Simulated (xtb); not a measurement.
B₂H₄F₂: geometry relaxation (part 1 of 3)

System: B₂H₄F₂, SMILES [BH2-]1[F+][BH2-][F+]1.
Method: GFN2-xTB (xtb 6.7.1).

The geometry comes from this level: PBE0-D4/def2-TZVP.

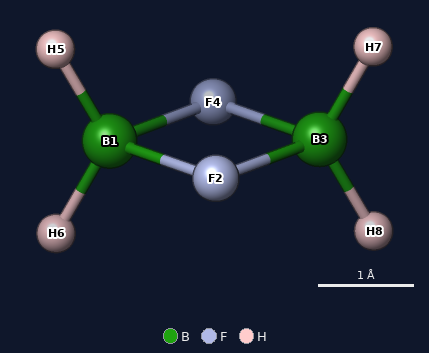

*The input geometry (ball-and-stick view, seen at a tilt; atoms are numbered from 1 in the order of the input).*

Bond lengths as drawn: B–F 1.54 Å and B–H 1.19 Å.

## Summary

- outcome: converged
- electrons treated: 24
- total energy: −14.060989 hartree
- dispersion energy: −0.002852 hartree
- basis functions: 20
- HOMO: −11.70 eV
- LUMO: −1.41 eV
- zero-point energy: 0.049327 hartree
- dipole moment: 0.00 D
- wavenumbers, lowest and highest: 162 and 2643 cm⁻¹
- hardware: 1 thread of Intel Xeon @ 2.50GHz (Skylake/Cascade Lake), 96 GiB of memory available, shared host
- peak memory: 0.069 GiB

## Input file (input.xyz)
```
8

B     -0.488000     0.947300    -0.293800
F      0.637300     0.536000     0.670600
B      0.488000    -0.947200     0.293900
F     -0.636800    -0.535900    -0.671100
H     -0.036000     1.557300    -1.210300
H     -1.440200     1.308400     0.322000
H      1.440200    -1.309100    -0.321600
H      0.035400    -1.556800     1.210300
```

## File input.inp
```
$chrg 0
$spin 0
$end
```

Run as:
```bash
xtb input.xyz --ohess vtight --gfn 2 -I input.inp -P 1 > input.out
```

## Output
```
* xtb version 6.7.1
   ID    Z sym.   atoms
    1    5 B      1, 3
    2    9 F      2, 4
    3    1 H      5-8

           -------------------------------------------------
          |                Calculation Setup                |
           -------------------------------------------------

          program call               : xtb input.xyz --ohess vtight --gfn 2 -I input.inp -P 1
          coordinate file            : input.xyz
          omp threads                :                     1

molecular fragmentation (1/2 indicates fragments):
11111212
# atoms in fragment 1/2:     6     2
 fragment masses (1/2) :       61.63        2.02
CMA distance (Bohr)    :   2.043
constraining FC (au)   :  0.0500

           -------------------------------------------------
          |                 G F N 2 - x T B                 |
           -------------------------------------------------

      * Hamiltonian:
        H0-scaling (s, p, d)           1.850000    2.230000    2.230000
        zeta-weighting                 0.500000
      * Dispersion:
        s8                             2.700000
        a1                             0.520000
        a2                             5.000000
        s9                             5.000000
      * Repulsion:
        kExp                           1.500000    1.000000
        rExp                           1.000000
      * Coulomb:
        alpha                          2.000000
        third order                    shell-resolved
        anisotropic                    true
        a3                             3.000000
        a5                             4.000000
        cn-shift                       1.200000
        cn-exp                         4.000000
        max-rad                        5.000000

          ...................................................
          :                      SETUP                      :
          :.................................................:
          :  # basis functions                  20          :
          :  # atomic orbitals                  20          :
          :  # shells                           12          :
          :  # electrons                        24          :
          :  max. iterations                   250          :
          :  Hamiltonian                  GFN2-xTB          :
          :  restarted?                      false          :
          :  GBSA solvation                  false          :
          :  PC potential                    false          :
          :  electronic temp.          300.0000000     K    :
          :  accuracy                    1.0000000          :
          :  -> integral cutoff          0.2500000E+02      :
          :  -> integral neglect         0.1000000E-07      :
          :  -> SCF convergence          0.1000000E-05 Eh   :
          :  -> wf. convergence          0.1000000E-03 e    :
          :  Broyden damping             0.4000000          :
          :  net charge                          0          :
          :  unpaired electrons                  0          :
          ...................................................

 iter      E             dE          RMSdq      gap      omega  full diag
   1    -13.8026419 -0.138026E+02  0.112E+01   11.45       0.0  T
   2    -14.0907501 -0.288108E+00  0.731E+00    9.38       1.0  T
   3    -14.1018802 -0.111301E-01  0.336E+00    9.73       1.0  T
   4    -14.1032769 -0.139664E-02  0.902E-01    9.59       1.0  T
   5    -14.1022047  0.107215E-02  0.763E-01    9.94       1.0  T
   6    -14.1071805 -0.497577E-02  0.120E-01    9.73       1.0  T
   7    -14.1072640 -0.834875E-04  0.179E-02    9.75       2.0  T
   8    -14.1072637  0.277459E-06  0.122E-02    9.75       2.9  T
   9    -14.1072644 -0.681600E-06  0.579E-03    9.75       6.1  T
  10    -14.1072647 -0.292921E-06  0.378E-04    9.75      93.6  T
  11    -14.1072647 -0.764029E-10  0.259E-04    9.75     136.7  T

   *** convergence criteria satisfied after 11 iterations ***

         #    Occupation            Energy/Eh            Energy/eV
      -------------------------------------------------------------
         1        2.0000           -0.8332047             -22.6727
       ...           ...                  ...                  ...
         6        2.0000           -0.5528210             -15.0430
         7        2.0000           -0.5211076             -14.1801
         8        2.0000           -0.5152710             -14.0212
         9        2.0000           -0.5082087             -13.8291
        10        2.0000           -0.4831988             -13.1485
        11        2.0000           -0.4596330             -12.5073
        12        2.0000           -0.4335325             -11.7970 (HOMO)
        13                         -0.0752145              -2.0467 (LUMO)
        14                         -0.0509534              -1.3865
        15                          0.0301584               0.8207
        16                          0.1723118               4.6888
        17                          0.3011312               8.1942
       ...                                ...                  ...
        20                          0.3403974               9.2627
      -------------------------------------------------------------
                  HL-Gap            0.3583180 Eh            9.7503 eV
             Fermi-level           -0.2543735 Eh           -6.9219 eV

 SCC (total)                   0 d,  0 h,  0 min,  0.004 sec
 SCC setup                      ...        0 min,  0.000 sec (  1.848%)
 Dispersion                     ...        0 min,  0.000 sec (  0.847%)
 classical contributions        ...        0 min,  0.000 sec (  0.378%)
 integral evaluation            ...        0 min,  0.000 sec ( 12.166%)
 iterations                     ...        0 min,  0.002 sec ( 54.520%)
 molecular gradient             ...        0 min,  0.001 sec ( 27.368%)
 printout                       ...        0 min,  0.000 sec (  2.626%)

         :::::::::::::::::::::::::::::::::::::::::::::::::::::
         ::                     SUMMARY                     ::
         :::::::::::::::::::::::::::::::::::::::::::::::::::::
         :: total energy             -14.059339408608 Eh    ::
         :: gradient norm              0.026267322177 Eh/a0 ::
         :: HOMO-LUMO gap              9.750329312860 eV    ::
         ::.................................................::
         :: SCC energy               -14.107264344810 Eh    ::
         :: -> isotropic ES            0.059926425828 Eh    ::
         :: -> anisotropic ES          0.002078179710 Eh    ::
         :: -> anisotropic XC         -0.004407933390 Eh    ::
         :: -> dispersion             -0.002797687666 Eh    ::
         :: repulsion energy           0.047924936203 Eh    ::
         :: add. restraining           0.000000000000 Eh    ::
         :: total charge               0.000000000000 e     ::
         :::::::::::::::::::::::::::::::::::::::::::::::::::::

      -----------------------------------------------------------
     |                   =====================                   |
     |                        A N C O P T                        |
     |                   =====================                   |
     |               Approximate Normal Coordinate               |
     |                Rational Function Optimizer                |
      -----------------------------------------------------------
      -----------------------------------------------------------
     |                   =====================                   |
     |                        A N C O P T                        |
     |                   =====================                   |
     |               Approximate Normal Coordinate               |
     |                Rational Function Optimizer                |
      -----------------------------------------------------------

          ...................................................
          :                      SETUP                      :
          :.................................................:
          :   optimization level         verytight          :
          :   max. optcycles                   200          :
          :   ANC micro-cycles                  20          :
          :   degrees of freedom                18          :
          :.................................................:
          :   RF solver                   davidson          :
          :   write xtbopt.log                true          :
          :   linear?                        false          :
          :   energy convergence         0.1000000E-06 Eh   :
          :   grad. convergence          0.2000000E-03 Eh/α :
          :   maxmium RF displ.          1.0000000          :
          :   Hlow (freq-cutoff)         0.1000000E-01      :
          :   Hmax (freq-cutoff)         5.0000000          :
          :   S6 in model hess.         20.0000000          :
          ...................................................

generating ANC from exact Hessian ...
Using Lindh-Hessian (1995)
 Shifting diagonal of input Hessian by    4.2820829336978885E-003
 Lowest  eigenvalues of input Hessian
    0.000000    0.000000    0.000000    0.000000    0.000000    0.000000
    0.010000    0.025555    0.044533    0.045626    0.057146    0.067346
    0.075597    0.083475    0.094130    0.162747    0.337852    0.394055
 Highest eigenvalues
    0.788191    0.850357    0.855830    0.856141    0.997425    1.004586

........................................................................
.............................. CYCLE    1 ..............................
........................................................................

 iter      E             dE          RMSdq      gap      omega  full diag
   1    -14.1072647 -0.141073E+02  0.189E-05    9.75       0.0  T
   2    -14.1072647 -0.213163E-11  0.950E-06    9.75    3723.3  T
   3    -14.1072647 -0.119016E-12  0.457E-06    9.75    7739.7  T
     SCC iter.                  ...        0 min,  0.001 sec
     gradient                   ...        0 min,  0.001 sec
 * total energy  :   -14.0593394 Eh     change       -0.3173923E-09 Eh
   gradient norm :     0.0262672 Eh/α   predicted     0.0000000E+00 (-100.00%)
   displ. norm   :     0.0703267 α      lambda       -0.1643457E-02
   maximum displ.:     0.0544256 α      in ANC's #12, #10, #18, ...

........................................................................
.............................. CYCLE    2 ..............................
........................................................................

 iter      E             dE          RMSdq      gap      omega  full diag
   1    -14.1139315 -0.141139E+02  0.160E-01    9.93       0.0  T
   2    -14.1139386 -0.712138E-05  0.881E-02    9.93       1.0  T
   3    -14.1139391 -0.419589E-06  0.162E-02    9.93       2.2  T
   4    -14.1139394 -0.346290E-06  0.473E-03    9.93       7.5  T
   5    -14.1139394 -0.261699E-07  0.843E-04    9.93      41.9  T
   6    -14.1139394 -0.218225E-09  0.138E-04    9.93     256.2  T
     SCC iter.                  ...        0 min,  0.001 sec
     gradient                   ...        0 min,  0.001 sec
 * total energy  :   -14.0604989 Eh     change       -0.1159472E-02 Eh
   gradient norm :     0.0156565 Eh/α   predicted    -0.8257942E-03 ( -28.78%)
   displ. norm   :     0.0542692 α      lambda       -0.6749184E-03
   maximum displ.:     0.0376665 α      in ANC's #12, #10, #18, ...

........................................................................
.............................. CYCLE    3 ..............................
........................................................................

 iter      E             dE          RMSdq      gap      omega  full diag
   1    -14.1177850 -0.141178E+02  0.127E-01   10.16       0.0  T
   2    -14.1177953 -0.102854E-04  0.665E-02   10.16       1.0  T
   3    -14.1177963 -0.104234E-05  0.197E-02   10.16       1.8  T
   4    -14.1177965 -0.132173E-06  0.580E-03   10.16       6.1  T
   5    -14.1177965 -0.401961E-07  0.641E-04   10.16      55.2  T
   6    -14.1177965 -0.150868E-09  0.123E-04   10.16     287.4  T
     SCC iter.                  ...        0 min,  0.001 sec
     gradient                   ...        0 min,  0.001 sec
 * total energy  :   -14.0608922 Eh     change       -0.3933546E-03 Eh
   gradient norm :     0.0088031 Eh/α   predicted    -0.3384520E-03 ( -13.96%)
   displ. norm   :     0.0163947 α      lambda       -0.1123128E-03
   maximum displ.:     0.0139077 α      in ANC's #18, #4, #10, ...

........................................................................
.............................. CYCLE    4 ..............................
........................................................................
```

Run time: the xtb run behind this (8 atoms in its input) took 0.18 s on one thread of Intel Xeon Platinum 8259CL (Skylake/Cascade Lake). The machine was shared with other jobs.
